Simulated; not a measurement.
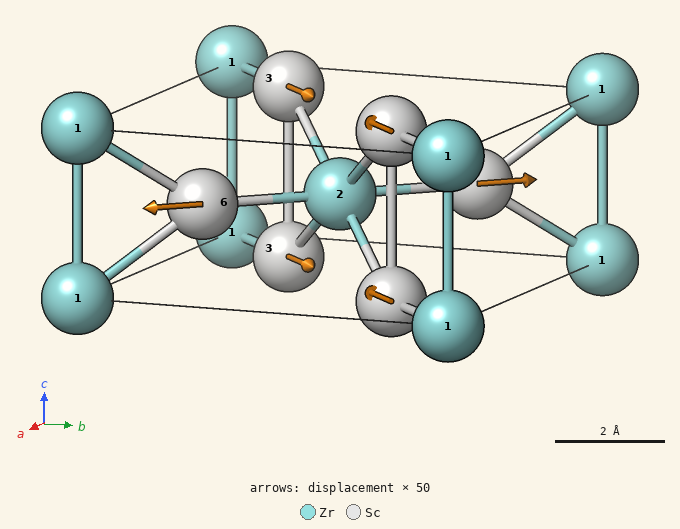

This is a relaxation of crystalline ZrSc₂ (built on the rutile_136 type) (coarse preliminary run). The starting structure is drawn; orange arrows show the displacements (the part carried along by the change of the cell is left out), magnified 50 times.

The picture is a ball-and-stick view of the cell of the calculation, seen slightly off an axis.

Case: rutile type (P4_2/mnm, No. 136).

These are results of DFT PBE, scalar-relativistic, plane waves, PAW, not measurements. Set-up: plane-wave cutoff 420 eV; k-point mesh 4 × 4 × 6; occupations gaussian; smearing width 0.1 eV; no spin polarisation; cell and atoms relaxed; force threshold 0.04 eV/Å; at most 70 steps.

Describe the change and its energy.

Over 1 accepted move (2 points after the start) the energy falls by 14.3 meV per cell of the calculation. The largest force component goes from 0.11 to 0.0056 eV/Å. Pressure: 0.04 GPa at the start and 0.29 GPa at the end. At 1 point the geometry stayed and the basis and grid were re-selected for the new cell (energy shift of less than 0.05 meV per cell of the calculation at most each time). The largest moves relative to the cell, 0.024 Å, are those of Sc atoms. Zr stays in place. Cell: a = b 7.381 → 7.416 Å (+0.5 %), c 3.181 → 3.146 Å (−1.1 %). Volume −0.2 %. Some distances before and after: Sc–Zr 2.735 → 2.772 Å, Sc–Sc 3.181 → 3.146 Å, Zr–Zr 3.181 → 3.146 Å, Sc–Zr 2.950 → 2.930 Å. The space group stays P4_2/mnm (No. 136).

The PBE cell relaxation behind this (6 atoms in its input) needed 48 s (wall time) on one thread of Arm Neoverse V1, with a peak memory of 0.49 GiB. Command: `dft run input.yaml --threads 1 --pin off --max-ram 2560MiB --backend cpu --events-out ev --progress --plain --runs-dir out`. The host was shared, and the program was a development build.
